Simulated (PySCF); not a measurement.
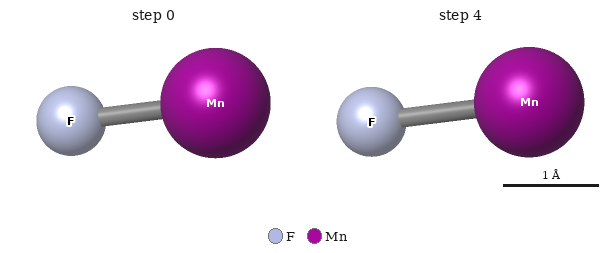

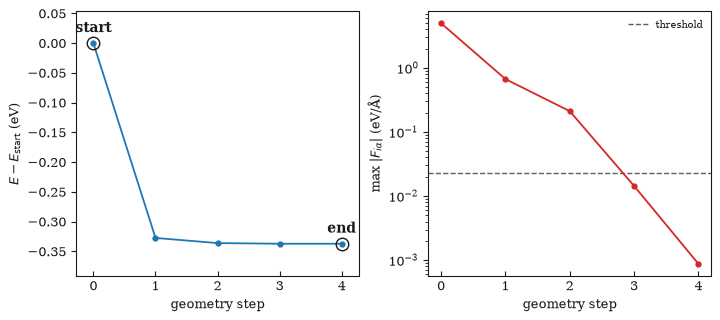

First and last geometry of a relaxation of MnF (multiplicity 7), with the history of the run. A ball-and-stick model, seen at a tilt.

The start comes from GFN2-xTB.

The calculation used PySCF, PBE0-D3(BJ)/def2-SVP geometry optimisation, gas phase. 

What do the curves and the structures tell?

It converged. Over 4 geometry steps the energy falls by 0.337 eV. Largest force component: 5 eV/Å at the start, 0.00087 eV/Å at the end. The largest moves after the best rigid fit, 0.077 Å, are those of F and Mn atoms. Largest moves by element: Mn 0.077 Å, F 0.077 Å. Among the contacts that change: F–Mn 1.660 → 1.813 Å.

The PBE0-D3(BJ)/def2-SVP geometry optimisation behind this (2 atoms in its input) took 4.7 s on one thread (processor not recorded).
